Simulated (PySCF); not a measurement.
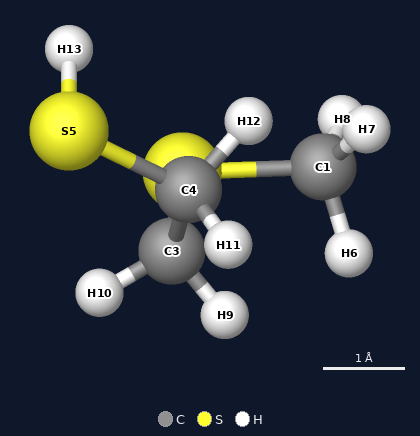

Fig. 1: The input geometry of run A (ball-and-stick view, seen at a tilt; atoms are numbered from 1 in the order of the input). Bond lengths as drawn: C–C 1.56 Å, C–H 1.04 to 1.14 Å, C–S 1.76 to 1.85 Å and H–S 1.34 Å.

**What a change does: NMR shielding calculation on C$_{3}$H$_{8}$S$_{2}$**

System: C$_{3}$H$_{8}$S$_{2}$, SMILES CSCCS.
Method of run A: GIAO PBE0/pcSseg-1 NMR shielding, non-relativistic, gas phase (PySCF 2.14.0).

The geometry comes from this level: GFN2-xTB, MD frame at 425 fs, 400 K. Text and figures count atoms from 1; the logs count them from 0 in places.

### Input, run A
```
{"job": {"kind": "nmr", "xc": "PBE0", "basis": "pcSseg-1", "pop": false}, "charge": 0, "multiplicity": 1}
C      1.456100     0.002400     0.578300
S      0.217500     0.794000    -0.390600
C     -1.080500    -0.459400    -0.338400
C     -1.964800    -0.483700     0.944300
S     -3.503300     0.539600     0.955600
H      1.638500    -0.977400     0.061200
H      1.154700    -0.234900     1.615600
H      2.292000     0.656900     0.667100
H     -0.611500    -1.367400    -0.522300
H     -1.737500    -0.425600    -1.147900
H     -2.203700    -1.515000     1.126800
H     -1.357200    -0.166000     1.856700
H     -2.775700     1.650300     1.165600
```

The first line tells a small driver script what to run in PySCF; the rest is the geometry in Å.

Command:
```bash
OMP_NUM_THREADS=1 python <driver script> task.json out
```

Hardware: 1 CPU thread, shared host.

### Output (run A)
```
coarse grid: 11472 points
cycle   1  E = -914.9595463670  dE =  3.362e-01  |g| = 2.546e-01  |ddm| = 3.183e+00
cycle   2  E = -914.9685121775  dE = -8.966e-03  |g| = 2.080e-01  |ddm| = 6.128e-01
cycle   3  E = -914.9799934681  dE = -1.148e-02  |g| = 3.266e-02  |ddm| = 2.474e-01
cycle   4  E = -914.9801997088  dE = -2.062e-04  |g| = 1.383e-02  |ddm| = 4.410e-02
cycle   5  E = -914.9802477794  dE = -4.807e-05  |g| = 2.963e-03  |ddm| = 1.836e-02
cycle   6  E = -914.9802495588  dE = -1.779e-06  |g| = 7.312e-04  |ddm| = 3.519e-03
final grid: 100096 points
cycle   7  E = -915.0154267497  dE = -2.323e-05  |g| = 8.412e-03  |ddm| = 2.310e-02
cycle   8  E = -915.0154135117  dE =  1.324e-05  |g| = 1.101e-02  |ddm| = 1.626e-02
cycle   9  E = -915.0154435235  dE = -3.001e-05  |g| = 7.588e-04  |ddm| = 1.040e-02
cycle  10  E = -915.0154436740  dE = -1.506e-07  |g| = 2.059e-04  |ddm| = 1.012e-03
cycle  11  E = -915.0154436846  dE = -1.053e-08  |g| = 4.831e-05  |ddm| = 2.159e-04
cycle  12  E = -915.0154436852  dE = -5.857e-10  |g| = 1.071e-05  |ddm| = 6.070e-05
converged SCF energy = -915.0154436852

GIAO shielding tensors (ppm)
atom      isotropic    diamagn.    paramagn.     s11        s22        s33       span
  0 C      166.898     252.328     -85.430    147.923    164.400    188.370     40.447
  1 S      570.631    1057.130    -486.499    441.761    512.836    757.296    315.535
  2 C      146.582     250.800    -104.219    136.490    137.952    165.303     28.814
  3 C      150.747     249.268     -98.521    132.371    149.373    170.498     38.127
  4 S      592.169    1053.789    -461.620    379.449    600.779    796.279    416.830
  5 H       28.671      29.911      -1.240     22.904     26.661     36.448     13.544
  6 H       29.313      30.955      -1.642     23.913     28.425     35.599     11.686
  7 H       30.113      30.334      -0.221     25.062     26.725     38.554     13.492
  8 H       30.594      34.477      -3.883     24.692     30.645     36.444     11.752
  9 H       30.409      32.675      -2.266     25.106     30.247     35.874     10.768
 10 H       29.460      29.845      -0.385     22.765     29.374     36.241     13.476
 11 H       28.035      29.949      -1.914     21.515     28.659     33.931     12.416
 12 H       28.928      28.489       0.439     20.748     28.914     37.122     16.374
```

For run B the input was changed thus:
```diff
-C      1.456100     0.002400     0.578300
-S      0.217500     0.794000    -0.390600
-C     -1.080500    -0.459400    -0.338400
-C     -1.964800    -0.483700     0.944300
-S     -3.503300     0.539600     0.955600
-H      1.638500    -0.977400     0.061200
-H      1.154700    -0.234900     1.615600
-H      2.292000     0.656900     0.667100
-H     -0.611500    -1.367400    -0.522300
-H     -1.737500    -0.425600    -1.147900
-H     -2.203700    -1.515000     1.126800
-H     -1.357200    -0.166000     1.856700
-H     -2.775700     1.650300     1.165600
+C      1.640800     0.144700     0.439900
+S      0.329500     1.018100    -0.537400
+C     -0.768900    -0.405500    -0.780900
+C     -1.597400    -0.507600     0.442200
+S     -2.813400     0.830800     0.620300
+H      1.944800    -0.774300    -0.107300
+H      1.269000    -0.147200     1.450600
+H      2.445500     0.817300     0.507900
+H     -0.252000    -1.223500    -1.055700
+H     -1.390100    -0.235900    -1.752000
+H     -2.274200    -1.434300     0.556000
+H     -1.080700    -0.414600     1.387700
+H     -1.918800     1.821800     0.612900
```

How does run B compare with run A?

With the same method and basis, run B lies 2.2 kcal/mol higher. The HOMO goes from −6.46 to −6.65 eV. The LUMO goes from 0.41 to 0.65 eV. The dipole moment goes from 2.46 to 2.92 D. Of all shieldings, the largest change is that of S2, by −25.8 ppm. The SCF takes 13 iterations against 12.

### Output (run B)
```
coarse grid: 11472 points
cycle   1  E = -914.9573792455  dE =  3.413e-01  |g| = 2.449e-01  |ddm| = 3.167e+00
cycle   2  E = -914.9666825999  dE = -9.303e-03  |g| = 1.963e-01  |ddm| = 6.062e-01
cycle   3  E = -914.9768095681  dE = -1.013e-02  |g| = 3.292e-02  |ddm| = 2.429e-01
cycle   4  E = -914.9770016663  dE = -1.921e-04  |g| = 1.616e-02  |ddm| = 4.772e-02
cycle   5  E = -914.9770688590  dE = -6.719e-05  |g| = 3.468e-03  |ddm| = 2.094e-02
cycle   6  E = -914.9770713697  dE = -2.511e-06  |g| = 9.070e-04  |ddm| = 4.013e-03
final grid: 100096 points
cycle   7  E = -915.0119323910  dE = -2.269e-05  |g| = 8.030e-03  |ddm| = 2.317e-02
cycle   8  E = -915.0119195941  dE =  1.280e-05  |g| = 1.067e-02  |ddm| = 1.516e-02
cycle   9  E = -915.0119478565  dE = -2.826e-05  |g| = 7.217e-04  |ddm| = 9.633e-03
cycle  10  E = -915.0119479966  dE = -1.401e-07  |g| = 1.796e-04  |ddm| = 1.036e-03
cycle  11  E = -915.0119480040  dE = -7.440e-09  |g| = 6.827e-05  |ddm| = 2.135e-04
cycle  12  E = -915.0119480053  dE = -1.208e-09  |g| = 1.297e-05  |ddm| = 8.080e-05
cycle  13  E = -915.0119480053  dE = -4.911e-11  |g| = 3.336e-06  |ddm| = 1.977e-05
converged SCF energy = -915.0119480053

GIAO shielding tensors (ppm)
atom      isotropic    diamagn.    paramagn.     s11        s22        s33       span
  0 C      161.056     250.770     -89.714    137.798    158.251    187.117     49.319
  1 S      544.807    1056.644    -511.837    407.866    475.320    751.235    343.369
  2 C      143.549     249.582    -106.033    129.156    140.879    160.611     31.455
  3 C      159.304     246.040     -86.736    142.586    153.511    181.815     39.228
  4 S      574.811    1054.636    -479.825    412.206    526.811    785.416    373.210
  5 H       29.303      29.843      -0.539     24.495     26.882     36.533     12.038
  6 H       28.648      29.903      -1.255     23.119     27.883     34.944     11.825
  7 H       30.406      30.322       0.084     25.220     27.182     38.815     13.595
  8 H       31.022      34.304      -3.282     26.097     29.720     37.249     11.152
  9 H       27.629      28.324      -0.695     22.889     25.489     34.508     11.619
 10 H       28.173      27.230       0.944     21.688     26.352     36.479     14.791
 11 H       28.570      30.606      -2.037     22.235     28.495     34.979     12.745
 12 H       28.050      29.039      -0.989     19.153     29.747     35.250     16.097
```

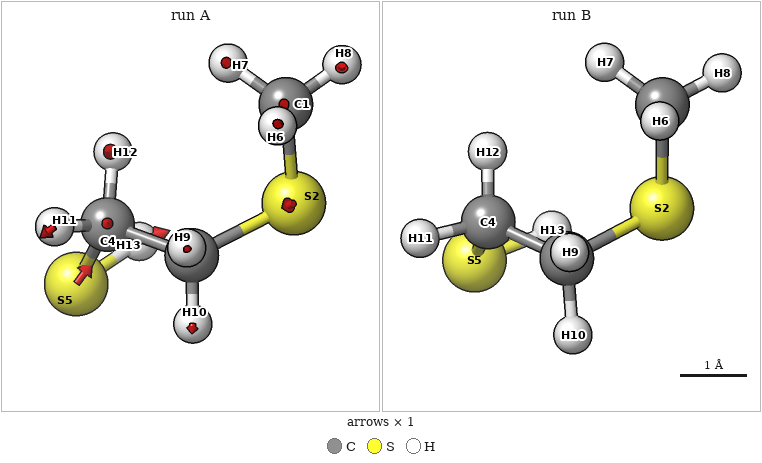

Fig. 2: The two input geometries at one scale (ball-and-stick view, seen at a tilt). The red arrows on the first give the shifts of the atoms after the best rigid fit, at true length. An H atom moves most after the best rigid fit: 0.57 Å. Largest moves by element: H 0.57 Å, S 0.45 Å, C 0.18 Å. Among the contacts that change: C–H 1.043 → 1.165 Å, C–S 1.761 → 1.854 Å, C–H 1.074 → 1.153 Å, C–C 1.558 → 1.481 Å.

### The two runs side by side

| quantity | run A | run B |
| --- | --- | --- |
| outcome | converged | converged |
| total energy (hartree) | −915.015444 | −915.011948 |
| HOMO (eV) | −6.46 | −6.65 |
| LUMO (eV) | 0.41 | 0.65 |
| dipole moment (D) | 2.46 | 2.92 |
| shielding of C1 (ppm) | 166.9 | 161.1 |
| shielding of S2 (ppm) | 570.6 | 544.8 |
| shielding of C3 (ppm) | 146.6 | 143.5 |
| shielding of C4 (ppm) | 150.7 | 159.3 |
| shielding of S5 (ppm) | 592.2 | 574.8 |
| shielding of H10 (ppm) | 30.4 | 27.6 |
| shielding of H11 (ppm) | 29.5 | 28.2 |
| SCF iterations | 12 | 13 |
| basis functions | 139 | 139 |
| wall time (shared host) | 37 s | 37 s |

Hardware for the timed runs behind this: one thread of Intel Xeon at 2.5 GHz. The machines were shared with other jobs.
